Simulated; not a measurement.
# C3H4O4: geometry and frequencies at several levels

The task, for C3H4O4: geometry and frequencies at several levels.

Computed with an electronic-structure code (the levels named in each step, unless a step's input says otherwise).

**1. The starting structure**

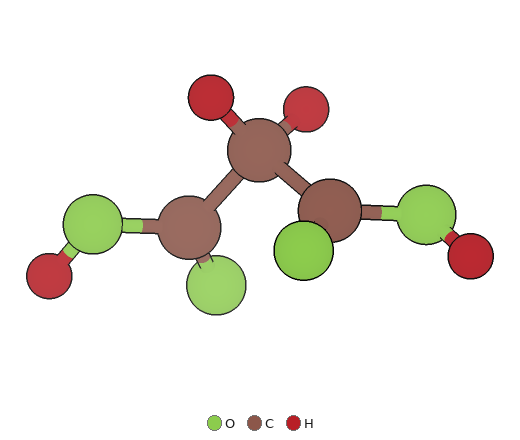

Start, viewed from a chosen angle; oxygen green, carbon brown, hydrogen red.

As a file:

```xyz
11

O    -1.1786   -0.3369   -1.5169
C    -1.1202    0.2175   -0.4566
O    -2.1231    0.2429    0.4181
C     0.0942    0.9647    0.0662
C     1.1346   -0.0666    0.4678
O     1.0726   -0.7705    1.4350
O     2.1365   -0.1034   -0.4078
H    -2.8818   -0.2700    0.0959
H    -0.2024    1.5395    0.9475
H     0.5022    1.5951   -0.7156
H     2.7803   -0.7915   -0.1744
```

**2. A rough first relaxation, PBE-D4/def2-SVP**

This run stands in another session on the same molecule. It ended at:

```xyz
11

O    -1.2576   -0.7154   -1.2239
C    -1.1931    0.1258   -0.3520
O    -2.2646    0.5571    0.3547
C     0.0813    0.8460    0.0602
C     1.1895   -0.1551    0.3473
O     1.0777   -1.1154    1.0804
O     2.3370    0.1687   -0.2946
H    -3.0312    0.0512    0.0041
H    -0.0958    1.4485    0.9723
H     0.3828    1.5282   -0.7582
H     2.9883   -0.5190   -0.0310
```

**3. Relaxation, HF/STO-3G**

Input file input.yaml:

```yaml
crystal:
  periodic: [false, false, false]
  atoms:
    - { symbol: O, position_ang: [-1.25762566, -0.71544506, -1.22389772] }
    - { symbol: C, position_ang: [-1.19309816, 0.12584676, -0.35203951] }
    - { symbol: O, position_ang: [-2.26462047, 0.5570877, 0.35471272] }
    - { symbol: C, position_ang: [0.08130054, 0.84601715, 0.06020171] }
    - { symbol: C, position_ang: [1.18951454, -0.15511039, 0.34726503] }
    - { symbol: O, position_ang: [1.07770924, -1.11536351, 1.08044328] }
    - { symbol: O, position_ang: [2.33702968, 0.16869973, -0.29462997] }
    - { symbol: H, position_ang: [-3.03118404, 0.05117805, 0.00405923] }
    - { symbol: H, position_ang: [-0.09580391, 1.4485328, 0.97225647] }
    - { symbol: H, position_ang: [0.38284197, 1.52820859, -0.75823662] }
    - { symbol: H, position_ang: [2.98829627, -0.51895181, -0.03099461] }
basis:
  gaussian: { orbitals: STO-3G }
hamiltonian:
  xc: hf
relax:
  f_tol: 0.002
  max_steps: 150
```

Started as:

```
$ dft run input.yaml --threads 4 --pin off --max-ram 10240MiB --backend cpu --events-out ev --progress --plain --runs-dir out
```

What it wrote:

```text
Warning: RAYON_NUM_THREADS=4 ignored (pool sized by the plan → 4); use --threads N
The last accepted step is kept in <dir> (removed where the run ends without a failure and the disk answers)
Engine: dft, aarch64-unknown-linux-gnu
Functional definition: HF
  exchange = exact_x
  correlation = 0
610 factors; integrals over basis functions are off by at most 1.2e-5 eV
mean field evaluation 1: about -11144.2591 eV, gradient 5.2e1 eV
mean field evaluation 2: about -11144.4933 eV, gradient 5.3e1 eV
mean field evaluation 4: about -11153.4209 eV, gradient 4.0e0 eV
mean field evaluation 8: about -11153.5514 eV, gradient 3.8e-2 eV
mean field -11153.54391969 eV, -409.8851789049 hartree, gradient 1.0e-5 eV, S^2 0.000000; 0 other end points of the search recorded, 0 dependent functions left out
the calculation of the forces begins
reference -11153.54391969 eV, -409.8851789049 hartree; 27, 27 occupied and 12, 12 virtual orbitals, 610 factors
relax step   1: F+E_penalty+E_count = -11153.54391969 eV  Δ(F+E_penalty+E_count) = +0.000e0 eV  max|allowed force component| = 1.989e0 eV/Å  Δτ_max = 0.0000 Å  (32 SCF iters, accepted)
these checks for a lower state are left out or cut short: starts, cluster_reference, orbital_swaps, neighbouring_geometries, increment
610 factors; integrals over basis functions are off by at most 1.0e-5 eV
mean field evaluation 16: about -11153.6542 eV, gradient 3.9e-1 eV
mean field -11153.65471244 eV, -409.8892504635 hartree, gradient 2.6e-5 eV, S^2 0.000000; 0 other end points of the search recorded, 0 dependent functions left out
the calculation of the forces begins
reference -11153.65471244 eV, -409.8892504635 hartree; 27, 27 occupied and 12, 12 virtual orbitals, 610 factors
relax step   2: F+E_penalty+E_count = -11153.65471244 eV  Δ(F+E_penalty+E_count) = -1.108e-1 eV  max|allowed force component| = 5.767e-1 eV/Å  Δτ_max = 0.0465 Å  (30 SCF iters, accepted)
these checks for a lower state are left out or cut short: starts, cluster_reference, orbital_swaps, neighbouring_geometries, increment
610 factors; integrals over basis functions are off by at most 1.1e-5 eV
mean field -11153.65903772 eV, -409.8894094145 hartree, gradient 8.2e-6 eV, S^2 0.000000; 0 other end points of the search recorded, 0 dependent functions left out
the calculation of the forces begins
reference -11153.65903772 eV, -409.8894094145 hartree; 27, 27 occupied and 12, 12 virtual orbitals, 610 factors
relax step   3: F+E_penalty+E_count = -11153.65903772 eV  Δ(F+E_penalty+E_count) = -4.325e-3 eV  max|allowed force component| = 3.907e-1 eV/Å  Δτ_max = 0.0379 Å  (30 SCF iters, accepted)
[... from here on, the SCF cycles and remarks between the steps are left out ...]
relax step   4: F+E_penalty+E_count = -11153.66494270 eV  Δ(F+E_penalty+E_count) = -5.905e-3 eV  max|allowed force component| = 1.661e-1 eV/Å  Δτ_max = 0.0663 Å  (40 SCF iters, accepted)
relax step   5: F+E_penalty+E_count = -11153.66857027 eV  Δ(F+E_penalty+E_count) = -3.628e-3 eV  max|allowed force component| = 5.407e-2 eV/Å  Δτ_max = 0.0372 Å  (31 SCF iters, accepted)
relax step   6: F+E_penalty+E_count = -11153.67000271 eV  Δ(F+E_penalty+E_count) = -1.432e-3 eV  max|allowed force component| = 6.927e-2 eV/Å  Δτ_max = 0.0335 Å  (30 SCF iters, accepted)
relax step   7: F+E_penalty+E_count = -11153.67138784 eV  Δ(F+E_penalty+E_count) = -1.385e-3 eV  max|allowed force component| = 2.513e-1 eV/Å  Δτ_max = 0.0984 Å  (37 SCF iters, accepted)
relax step   8: F+E_penalty+E_count = -11153.67380772 eV  Δ(F+E_penalty+E_count) = -2.420e-3 eV  max|allowed force component| = 3.823e-2 eV/Å  Δτ_max = 0.0551 Å  (31 SCF iters, accepted)
relax step   9: F+E_penalty+E_count = -11153.67429097 eV  Δ(F+E_penalty+E_count) = -4.832e-4 eV  max|allowed force component| = 3.366e-2 eV/Å  Δτ_max = 0.0281 Å  (31 SCF iters, accepted)
relax step  10: F+E_penalty+E_count = -11153.66874503 eV  Δ(F+E_penalty+E_count) = +5.546e-3 eV  max|allowed force component| = 6.282e-1 eV/Å  Δτ_max = 0.1594 Å  (37 SCF iters, rejected (line search))
relax step  11: F+E_penalty+E_count = -11153.67453016 eV  Δ(F+E_penalty+E_count) = -2.392e-4 eV  max|allowed force component| = 4.552e-2 eV/Å  Δτ_max = 0.0211 Å  (31 SCF iters, accepted)
relax step  12: F+E_penalty+E_count = -11153.67489434 eV  Δ(F+E_penalty+E_count) = -3.642e-4 eV  max|allowed force component| = 6.924e-2 eV/Å  Δτ_max = 0.0570 Å  (31 SCF iters, accepted)
relax step  13: F+E_penalty+E_count = -11153.67474346 eV  Δ(F+E_penalty+E_count) = +1.509e-4 eV  max|allowed force component| = 7.561e-2 eV/Å  Δτ_max = 0.0084 Å  (32 SCF iters, rejected (line search))
relax step  14: F+E_penalty+E_count = -11153.67504889 eV  Δ(F+E_penalty+E_count) = -1.545e-4 eV  max|allowed force component| = 1.269e-2 eV/Å  Δτ_max = 0.0041 Å  (32 SCF iters, accepted)
relax step  15: F+E_penalty+E_count = -11153.67508265 eV  Δ(F+E_penalty+E_count) = -3.376e-5 eV  max|allowed force component| = 8.521e-3 eV/Å  Δτ_max = 0.0109 Å  (32 SCF iters, accepted)
relax step  16: F+E_penalty+E_count = -11153.67510114 eV  Δ(F+E_penalty+E_count) = -1.849e-5 eV  max|allowed force component| = 9.588e-3 eV/Å  Δτ_max = 0.0137 Å  (31 SCF iters, accepted)
relax step  17: F+E_penalty+E_count = -11153.67510474 eV  Δ(F+E_penalty+E_count) = -3.602e-6 eV  max|allowed force component| = 6.098e-3 eV/Å  Δτ_max = 0.0041 Å  (32 SCF iters, accepted)
relax step  18: F+E_penalty+E_count = -11153.67510726 eV  Δ(F+E_penalty+E_count) = -2.522e-6 eV  max|allowed force component| = 3.238e-3 eV/Å  Δτ_max = 0.0033 Å  (32 SCF iters, accepted)
relax step  19: F+E_penalty+E_count = -11153.67510942 eV  Δ(F+E_penalty+E_count) = -2.160e-6 eV  max|allowed force component| = 3.620e-3 eV/Å  Δτ_max = 0.0012 Å  (32 SCF iters, accepted)
relax step  20: F+E_penalty+E_count = -11153.67511692 eV  Δ(F+E_penalty+E_count) = -7.505e-6 eV  max|allowed force component| = 1.370e-2 eV/Å  Δτ_max = 0.0063 Å  (32 SCF iters, accepted)
relax step  21: F+E_penalty+E_count = -11153.67512918 eV  Δ(F+E_penalty+E_count) = -1.226e-5 eV  max|allowed force component| = 2.148e-2 eV/Å  Δτ_max = 0.0097 Å  (32 SCF iters, accepted)
relax step  22: F+E_penalty+E_count = -11153.67515152 eV  Δ(F+E_penalty+E_count) = -2.233e-5 eV  max|allowed force component| = 3.637e-2 eV/Å  Δτ_max = 0.0183 Å  (31 SCF iters, accepted)
relax step  23: F+E_penalty+E_count = -11153.67518072 eV  Δ(F+E_penalty+E_count) = -2.920e-5 eV  max|allowed force component| = 4.063e-2 eV/Å  Δτ_max = 0.0112 Å  (31 SCF iters, accepted)
relax step  24: F+E_penalty+E_count = -11153.67524116 eV  Δ(F+E_penalty+E_count) = -6.044e-5 eV  max|allowed force component| = 4.855e-2 eV/Å  Δτ_max = 0.0192 Å  (31 SCF iters, accepted)
relax step  25: F+E_penalty+E_count = -11153.67532101 eV  Δ(F+E_penalty+E_count) = -7.986e-5 eV  max|allowed force component| = 5.062e-2 eV/Å  Δτ_max = 0.0131 Å  (31 SCF iters, accepted)
relax step  26: F+E_penalty+E_count = -11153.67409257 eV  Δ(F+E_penalty+E_count) = +1.228e-3 eV  max|allowed force component| = 2.566e-1 eV/Å  Δτ_max = 0.0878 Å  (38 SCF iters, rejected (line search))
relax step  27: F+E_penalty+E_count = -11153.65495187 eV  Δ(F+E_penalty+E_count) = +2.037e-2 eV  max|allowed force component| = 6.680e-1 eV/Å  Δτ_max = 0.0439 Å  (30 SCF iters, rejected (line search))
relax step  28: F+E_penalty+E_count = -11153.67555741 eV  Δ(F+E_penalty+E_count) = -2.364e-4 eV  max|allowed force component| = 3.133e-2 eV/Å  Δτ_max = 0.0219 Å  (31 SCF iters, accepted)
relax step  29: F+E_penalty+E_count = -11153.67604329 eV  Δ(F+E_penalty+E_count) = -4.859e-4 eV  max|allowed force component| = 6.373e-2 eV/Å  Δτ_max = 0.0557 Å  (39 SCF iters, accepted)
relax step  30: F+E_penalty+E_count = -11153.66706780 eV  Δ(F+E_penalty+E_count) = +8.975e-3 eV  max|allowed force component| = 6.681e-1 eV/Å  Δτ_max = 0.1478 Å  (38 SCF iters, rejected (line search))
relax step  31: F+E_penalty+E_count = -11153.67406141 eV  Δ(F+E_penalty+E_count) = +1.982e-3 eV  max|allowed force component| = 2.745e-1 eV/Å  Δτ_max = 0.0185 Å  (31 SCF iters, rejected (line search))
relax step  32: F+E_penalty+E_count = -11153.67625403 eV  Δ(F+E_penalty+E_count) = -2.107e-4 eV  max|allowed force component| = 3.750e-2 eV/Å  Δτ_max = 0.0090 Å  (32 SCF iters, accepted)
relax step  33: F+E_penalty+E_count = -11153.67675407 eV  Δ(F+E_penalty+E_count) = -5.000e-4 eV  max|allowed force component| = 1.119e-2 eV/Å  Δτ_max = 0.0404 Å  (31 SCF iters, accepted)
relax step  34: F+E_penalty+E_count = -11153.67646608 eV  Δ(F+E_penalty+E_count) = +2.880e-4 eV  max|allowed force component| = 3.400e-1 eV/Å  Δτ_max = 0.1110 Å  (38 SCF iters, rejected (line search))
relax step  35: F+E_penalty+E_count = -11153.66133204 eV  Δ(F+E_penalty+E_count) = +1.542e-2 eV  max|allowed force component| = 5.505e-1 eV/Å  Δτ_max = 0.0459 Å  (31 SCF iters, rejected (line search))
relax step  36: F+E_penalty+E_count = -11153.67714637 eV  Δ(F+E_penalty+E_count) = -3.923e-4 eV  max|allowed force component| = 5.551e-3 eV/Å  Δτ_max = 0.0230 Å  (31 SCF iters, accepted)
relax step  37: F+E_penalty+E_count = -11153.67796670 eV  Δ(F+E_penalty+E_count) = -8.203e-4 eV  max|allowed force component| = 8.921e-2 eV/Å  Δτ_max = 0.0549 Å  (31 SCF iters, accepted)
relax step  38: F+E_penalty+E_count = -11153.67734594 eV  Δ(F+E_penalty+E_count) = +6.208e-4 eV  max|allowed force component| = 3.648e-1 eV/Å  Δτ_max = 0.0824 Å  (39 SCF iters, rejected (line search))
relax step  39: F+E_penalty+E_count = -11153.67613945 eV  Δ(F+E_penalty+E_count) = +1.827e-3 eV  max|allowed force component| = 2.176e-1 eV/Å  Δτ_max = 0.0412 Å  (31 SCF iters, rejected (line search))
relax step  40: F+E_penalty+E_count = -11153.67863879 eV  Δ(F+E_penalty+E_count) = -6.721e-4 eV  max|allowed force component| = 2.822e-2 eV/Å  Δτ_max = 0.0201 Å  (31 SCF iters, accepted)
relax step  41: F+E_penalty+E_count = -11153.67973618 eV  Δ(F+E_penalty+E_count) = -1.097e-3 eV  max|allowed force component| = 3.019e-2 eV/Å  Δτ_max = 0.0411 Å  (31 SCF iters, accepted)
relax step  42: F+E_penalty+E_count = -11153.68143722 eV  Δ(F+E_penalty+E_count) = -1.701e-3 eV  max|allowed force component| = 9.683e-2 eV/Å  Δτ_max = 0.0603 Å  (39 SCF iters, accepted)
relax step  43: F+E_penalty+E_count = -11153.68284790 eV  Δ(F+E_penalty+E_count) = -1.411e-3 eV  max|allowed force component| = 2.702e-1 eV/Å  Δτ_max = 0.0926 Å  (38 SCF iters, accepted)
relax step  44: F+E_penalty+E_count = -11153.68416100 eV  Δ(F+E_penalty+E_count) = -1.313e-3 eV  max|allowed force component| = 2.625e-1 eV/Å  Δτ_max = 0.0300 Å  (30 SCF iters, accepted)
relax step  45: F+E_penalty+E_count = -11153.69257246 eV  Δ(F+E_penalty+E_count) = -8.411e-3 eV  max|allowed force component| = 4.084e-2 eV/Å  Δτ_max = 0.1358 Å  (38 SCF iters, accepted)
relax step  46: F+E_penalty+E_count = -11153.69485544 eV  Δ(F+E_penalty+E_count) = -2.283e-3 eV  max|allowed force component| = 2.894e-1 eV/Å  Δτ_max = 0.0783 Å  (39 SCF iters, accepted)
relax step  47: F+E_penalty+E_count = -11153.70206181 eV  Δ(F+E_penalty+E_count) = -7.206e-3 eV  max|allowed force component| = 1.428e-1 eV/Å  Δτ_max = 0.1355 Å  (38 SCF iters, accepted)
relax step  48: F+E_penalty+E_count = -11153.67648539 eV  Δ(F+E_penalty+E_count) = +2.558e-2 eV  max|allowed force component| = 1.731e0 eV/Å  Δτ_max = 0.1953 Å  (36 SCF iters, rejected (line search))
relax step  49: F+E_penalty+E_count = -11153.70705202 eV  Δ(F+E_penalty+E_count) = -4.990e-3 eV  max|allowed force component| = 3.987e-2 eV/Å  Δτ_max = 0.0976 Å  (37 SCF iters, accepted)
relax step  50: F+E_penalty+E_count = -11153.70709624 eV  Δ(F+E_penalty+E_count) = -4.422e-5 eV  max|allowed force component| = 4.742e-1 eV/Å  Δτ_max = 0.0976 Å  (38 SCF iters, accepted)
relax step  51: F+E_penalty+E_count = -11153.71097867 eV  Δ(F+E_penalty+E_count) = -3.882e-3 eV  max|allowed force component| = 1.024e-1 eV/Å  Δτ_max = 0.0779 Å  (38 SCF iters, accepted)
relax step  52: F+E_penalty+E_count = -11153.71179546 eV  Δ(F+E_penalty+E_count) = -8.168e-4 eV  max|allowed force component| = 4.552e-2 eV/Å  Δτ_max = 0.0348 Å  (31 SCF iters, accepted)
relax step  53: F+E_penalty+E_count = -11153.71179685 eV  Δ(F+E_penalty+E_count) = -1.393e-6 eV  max|allowed force component| = 4.625e-2 eV/Å  Δτ_max = 0.0021 Å  (32 SCF iters, accepted)
relax step  54: F+E_penalty+E_count = -11153.71191676 eV  Δ(F+E_penalty+E_count) = -1.199e-4 eV  max|allowed force component| = 1.147e-2 eV/Å  Δτ_max = 0.0147 Å  (31 SCF iters, accepted)
relax step  55: F+E_penalty+E_count = -11153.71197687 eV  Δ(F+E_penalty+E_count) = -6.011e-5 eV  max|allowed force component| = 4.359e-2 eV/Å  Δτ_max = 0.0278 Å  (31 SCF iters, accepted)
relax step  56: F+E_penalty+E_count = -11153.71198432 eV  Δ(F+E_penalty+E_count) = -7.448e-6 eV  max|allowed force component| = 3.693e-2 eV/Å  Δτ_max = 0.0095 Å  (31 SCF iters, accepted)
relax step  57: F+E_penalty+E_count = -11153.71202867 eV  Δ(F+E_penalty+E_count) = -4.435e-5 eV  max|allowed force component| = 5.806e-3 eV/Å  Δτ_max = 0.0025 Å  (32 SCF iters, accepted)
relax step  58: F+E_penalty+E_count = -11153.71202874 eV  Δ(F+E_penalty+E_count) = -7.417e-8 eV  max|allowed force component| = 5.457e-3 eV/Å  Δτ_max = 0.0004 Å  (32 SCF iters, accepted)
relax step  59: F+E_penalty+E_count = -11153.70255233 eV  Δ(F+E_penalty+E_count) = +9.476e-3 eV  max|allowed force component| = 8.202e-1 eV/Å  Δτ_max = 0.0101 Å  (31 SCF iters, rejected (line search))
these checks for a lower state are left out or cut short: starts, cluster_reference, orbital_swaps, neighbouring_geometries, increment
611 factors; integrals over basis functions are off by at most 1.1e-5 eV
mean field -11153.71203065 eV, -409.8913568688 hartree, gradient 9.6e-6 eV, S^2 0.000000; 0 other end points of the search recorded, 0 dependent functions left out
the calculation of the forces begins
reference -11153.71203065 eV, -409.8913568688 hartree; 27, 27 occupied and 12, 12 virtual orbitals, 611 factors
relax step  60: F+E_penalty+E_count = -11153.71203065 eV  Δ(F+E_penalty+E_count) = -1.907e-6 eV  max|allowed force component| = 1.399e-3 eV/Å  Δτ_max = 0.0014 Å  (33 SCF iters, accepted)
611 factors; integrals over basis functions are off by at most 1.1e-5 eV
mean field evaluation 448: about -11153.7120 eV, gradient 4.9e-4 eV
mean field -11153.71203065 eV, -409.8913568688 hartree, gradient 9.4e-6 eV, S^2 0.000000; 1 other end points of the search recorded, 0 dependent functions left out
the calculation of the forces begins
reference -11153.71203065 eV, -409.8913568688 hartree; 27, 27 occupied and 12, 12 virtual orbitals, 611 factors
Total energy: -11153.71203065 eV, -409.8913568688 hartree
Atom 0 at    -1.896219    -0.042397    -1.457585 Å, force     0.000038    -0.000089    -0.000112 eV/Å
Atom 1 at    -1.295516     0.257117    -0.444202 Å, force     0.000481    -0.000372     0.000672 eV/Å
Atom 2 at    -1.847540     0.112799     0.822654 Å, force     0.000271     0.000207     0.000315 eV/Å
Atom 3 at     0.131364     0.836409    -0.365094 Å, force    -0.000458     0.000486    -0.000033 eV/Å
Atom 4 at     1.118559    -0.193121     0.229194 Å, force    -0.000162    -0.001399    -0.000474 eV/Å
Atom 5 at     0.899743    -1.370677     0.435225 Å, force    -0.000144     0.000584     0.000024 eV/Å
Atom 6 at     2.344912     0.399516     0.504890 Å, force    -0.000101     0.000383     0.000234 eV/Å
Atom 7 at    -2.738786    -0.287534     0.664958 Å, force    -0.000456    -0.000039    -0.000334 eV/Å
Atom 8 at     0.133422     1.726019     0.262563 Å, force    -0.000432     0.000353    -0.000359 eV/Å
Atom 9 at     0.463597     1.116516    -1.363170 Å, force     0.000647     0.000019     0.000371 eV/Å
Atom 10 at     2.900824    -0.333947     0.869706 Å, force     0.000317    -0.000132    -0.000304 eV/Å
Dipole moment:     0.107306     0.162942     0.116480 e Å
```

Run time: 22 s. Hardware: 4 threads of Arm Neoverse V1, shared host; peak memory 0.094 GiB.

Step by step:

| step | energy from step 1 (eV) | largest force component (eV/Å) |
| --- | --- | --- |
| 1 | 0.0000 | 1.9891 |
| 2 | -0.1108 | 0.5767 |
| 3 | -0.1151 | 0.3907 |
| 4 | -0.1210 | 0.1661 |
| 5 | -0.1246 | 0.0541 |
| 6 | -0.1261 | 0.0693 |
| 7 | -0.1275 | 0.2513 |
| 8 | -0.1299 | 0.0382 |
| 9 | -0.1304 | 0.0337 |
| 10 | -0.1248 | 0.6282 |
| 11 | -0.1306 | 0.0455 |
| 12 | -0.1310 | 0.0692 |
| 13 | -0.1308 | 0.0756 |
| 14 | -0.1311 | 0.0127 |
| 15 | -0.1312 | 0.0085 |
| 16 | -0.1312 | 0.0096 |
| 17 | -0.1312 | 0.0061 |
| 18 | -0.1312 | 0.0032 |
| 19 | -0.1312 | 0.0036 |
| 20 | -0.1312 | 0.0137 |
| 21 | -0.1312 | 0.0215 |
| 22 | -0.1312 | 0.0364 |
| 23 | -0.1313 | 0.0406 |
| 24 | -0.1313 | 0.0486 |
| 25 | -0.1314 | 0.0506 |
| 26 | -0.1302 | 0.2566 |
| 27 | -0.1110 | 0.6680 |
| 28 | -0.1316 | 0.0313 |
| 29 | -0.1321 | 0.0637 |
| 30 | -0.1231 | 0.6681 |
| 31 | -0.1301 | 0.2745 |
| 32 | -0.1323 | 0.0375 |
| 33 | -0.1328 | 0.0112 |
| 34 | -0.1325 | 0.3400 |
| 35 | -0.1174 | 0.5505 |
| 36 | -0.1332 | 0.0056 |
| 37 | -0.1340 | 0.0892 |
| 38 | -0.1334 | 0.3648 |
| 39 | -0.1322 | 0.2176 |
| 40 | -0.1347 | 0.0282 |
| 41 | -0.1358 | 0.0302 |
| 42 | -0.1375 | 0.0968 |
| 43 | -0.1389 | 0.2702 |
| 44 | -0.1402 | 0.2625 |
| 45 | -0.1487 | 0.0408 |
| 46 | -0.1509 | 0.2894 |
| 47 | -0.1581 | 0.1428 |
| 48 | -0.1326 | 1.7312 |
| 49 | -0.1631 | 0.0399 |
| 50 | -0.1632 | 0.4742 |
| 51 | -0.1671 | 0.1024 |
| 52 | -0.1679 | 0.0455 |
| 53 | -0.1679 | 0.0462 |
| 54 | -0.1680 | 0.0115 |
| 55 | -0.1681 | 0.0436 |
| 56 | -0.1681 | 0.0369 |
| 57 | -0.1681 | 0.0058 |
| 58 | -0.1681 | 0.0055 |
| 59 | -0.1586 | 0.8202 |
| 60 | -0.1681 | 0.0014 |

Step 1 is the start. Steps 10, 13, 26, 27, 30, 31, 34, 35 and more were tried and not accepted.

Before: Bond lengths: O1–C2 1.213 Å, C2–O3 1.354 Å, C2–C4 1.521 Å, C4–C5 1.521 Å, C5–O6 1.213 Å, C5–O7 1.354 Å, O3–H8 0.983 Å, C4–H9 1.107 Å, C4–H10 1.107 Å, O7–H11 0.983 Å. Angles: O1–C2–O3 123.6°, O1–C2–C4 124.6°, O3–C2–C4 111.8°, C2–O3–H8 105.5°, C2–C4–C5 110.5°, C2–C4–H9 110.3°, C2–C4–H10 108.6°, C5–C4–H9 108.6°, C5–C4–H10 110.3°, H9–C4–H10 108.5°, C4–C5–O6 124.6°, C4–C5–O7 111.8°, O6–C5–O7 123.6°, C5–O7–H11 105.5°.

After: Bond lengths: O1–C2 1.216 Å, C2–O3 1.389 Å, C2–C4 1.542 Å, C4–C5 1.545 Å, C5–O6 1.215 Å, C5–O7 1.390 Å, O3–H8 0.990 Å, C4–H9 1.089 Å, C4–H10 1.089 Å, O7–H11 0.990 Å. Angles: O1–C2–O3 122.6°, O1–C2–C4 126.3°, O3–C2–C4 111.1°, C2–O3–H8 104.7°, C2–C4–C5 111.1°, C2–C4–H9 109.8°, C2–C4–H10 109.4°, C5–C4–H9 108.8°, C5–C4–H10 109.2°, H9–C4–H10 108.5°, C4–C5–O6 126.6°, C4–C5–O7 110.9°, O6–C5–O7 122.6°, C5–O7–H11 104.6°.

**4. Frequencies, HF/STO-3G**

Input file input.yaml:

```yaml
crystal:
  periodic: [false, false, false]
  atoms:
    - { symbol: O, position_ang: [-1.89621944, -0.04239656, -1.45758461] }
    - { symbol: C, position_ang: [-1.29551556, 0.2571166, -0.4442016] }
    - { symbol: O, position_ang: [-1.8475398, 0.1127987, 0.82265428] }
    - { symbol: C, position_ang: [0.13136387, 0.83640932, -0.36509355] }
    - { symbol: C, position_ang: [1.11855873, -0.19312054, 0.22919356] }
    - { symbol: O, position_ang: [0.89974344, -1.37067731, 0.43522474] }
    - { symbol: O, position_ang: [2.34491197, 0.39951586, 0.50489043] }
    - { symbol: H, position_ang: [-2.73878578, -0.287534, 0.66495795] }
    - { symbol: H, position_ang: [0.13342162, 1.72601945, 0.26256301] }
    - { symbol: H, position_ang: [0.46359704, 1.11651565, -1.36316989] }
    - { symbol: H, position_ang: [2.90082392, -0.33394717, 0.86970569] }
basis:
  gaussian: { orbitals: STO-3G }
hamiltonian:
  xc: hf
phonons: {}
```

Started as:

```
$ dft run input.yaml --threads 4 --pin off --max-ram 10240MiB --backend cpu --events-out ev --progress --plain --runs-dir out
```

What it wrote (excerpt; [...] marks lines left out):

```text
Warning: RAYON_NUM_THREADS=4 ignored (pool sized by the plan → 4); use --threads N
[...]
[... 1 set-up line as earlier in the session ...]
[...]
611 factors; integrals over basis functions are off by at most 1.1e-5 eV
[...]
mean field -11153.71209538 eV, -409.8913592475 hartree, gradient 1.1e-5 eV, S^2 0.000000; 0 other end points of the search recorded, 0 dependent functions left out
[...]
reference -11153.71209538 eV, -409.8913592475 hartree; 27, 27 occupied and 12, 12 virtual orbitals, 611 factors
[...]
Atom 9 at     0.463597     1.116516    -1.363170 Å, force     0.000599    -0.000008     0.000326 eV/Å
Atom 10 at     2.900824    -0.333947     0.869706 Å, force     0.000314    -0.000138    -0.000306 eV/Å
Dipole moment:     0.107305     0.162942     0.116480 e Å
Vibrations: 38.71 51.40 149.01 370.33 412.00 536.14 539.62 596.13 600.14 614.35 756.13 994.63 1022.91 1090.44 1341.17 1361.94 1457.20 1560.78 1649.60 1674.27 1761.33 2136.19 2140.02 3613.97 3730.53 4248.96 4252.96 cm⁻¹, zero-point energy 2.399148 eV
```

Run time: 19 s. Hardware: 4 threads of Arm Neoverse V1, shared host; peak memory 0.093 GiB.

Harmonic frequencies (cm⁻¹; negative: imaginary): 39, 51, 149, 370, 412, 536, 540, 596, 600, 614, 756, 995, 1023, 1090, 1341, 1362, 1457, 1561, 1650, 1674, 1761, 2136, 2140, 3614, 3731, 4249, 4253.

[end of part 1 of 3]
